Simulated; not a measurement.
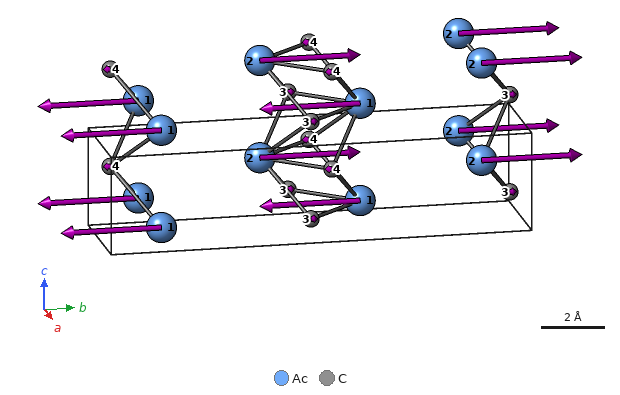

A relaxation of a crystal of AcC (built on the CrB type) (coarse preliminary run). The starting structure is drawn; purple arrows show the displacements (the part carried along by the change of the cell is left out), 100 times their true length.

A ball-and-stick model of the conventional cell (2 times the calculation's cell), repeated 1 × 1 × 2 with one cell outlined, seen slightly off an axis. Lengths and directions refer to the drawn axes.

Case: volume 20.191 Å^3/atom.

Theory: DFT LDA, scalar-relativistic, plane waves, PAW. Settings: plane-wave cutoff 600 eV; k-point mesh 6 × 6 × 6; occupations gaussian; smearing width 0.05 eV; no spin polarisation; cell relaxed at fixed volume; force threshold 0.04 eV/Å; at most 40 steps.

Describe the change and its energy.

Answer. The energy falls by 3.8 meV per atom in 3 accepted moves (5 points after the start). Largest force component: 0.42 eV/Å at the start, 0.031 eV/Å at the end. The pressure goes from 1.99 to 3.35 GPa. The line search rejected the trial step at point 1 of the run. The SCF was repeated once at an unchanged geometry on a basis and grid sized afresh for the cell, which shifted the energy by less than 0.05 meV per atom at most. The largest moves relative to the cell, 0.033 Å, are those of Ac1 and Ac2. Ac2 goes along +b. Largest moves by element: Ac 0.033 Å, C 0.002 Å. The drawn cell changes at constant volume: a 3.573 → 3.547 Å (−0.7 %), b 13.866 → 14.010 Å (+1.0 %), c 3.260 → 3.250 Å (−0.3 %). Near-neighbour distances that change, for instance: Ac1–Ac1 3.573 → 3.547 Å, Ac1–C3 2.683 → 2.663 Å, Ac1–C4 2.748 → 2.729 Å, Ac1–Ac1 (another image) 3.260 → 3.250 Å. The space group stays Cmcm (No. 63).

The LDA fixed-volume relaxation behind this (4 atoms in its input) took 42 s of wall time on 4 threads (processor not recorded). The program was a development build.
